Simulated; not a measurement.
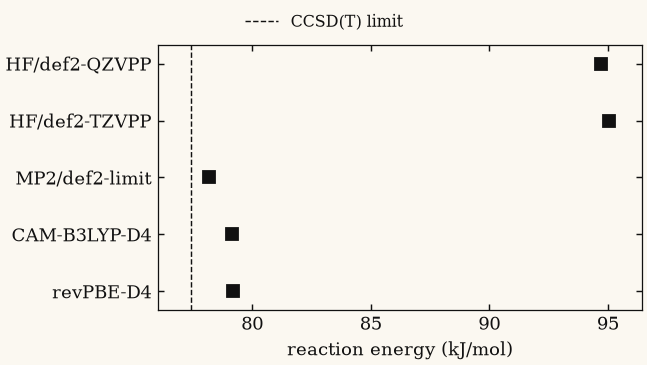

Electronic reaction energy of GeH₃Br ([GeH3][Br]) + C₂H₇N (CCN) → C₂H₉GeN (CC[NH][GeH3]) + HBr (Br) (SMILES in brackets) at several levels (functionals in def2-TZVPP unless a basis is named), isolated molecules at PBE0-D4 triple-zeta geometries, minima by their frequencies, no zero-point or thermal terms. The line is frozen-core CCSD(T) at the basis limit (MP2 extrapolated from triple and quadruple zeta, plus CCSD(T) less MP2 in a smaller set).

Which level comes closest to the line (CCSD(T) limit), and which misses most?

Closest MP2/def2-limit (78.2 kJ/mol), against 77.4 kJ/mol; farthest HF/def2-TZVPP (95.0 kJ/mol).

What range do the values span, the line included?

From 77.4 kJ/mol (CCSD(T) limit) to 95.0 kJ/mol (HF/def2-TZVPP).

Caveats: no scalar relativity up to krypton; outer-core shells are correlated without core-valence functions, which makes the correlated values less sure; one conformer of each flexible molecule.
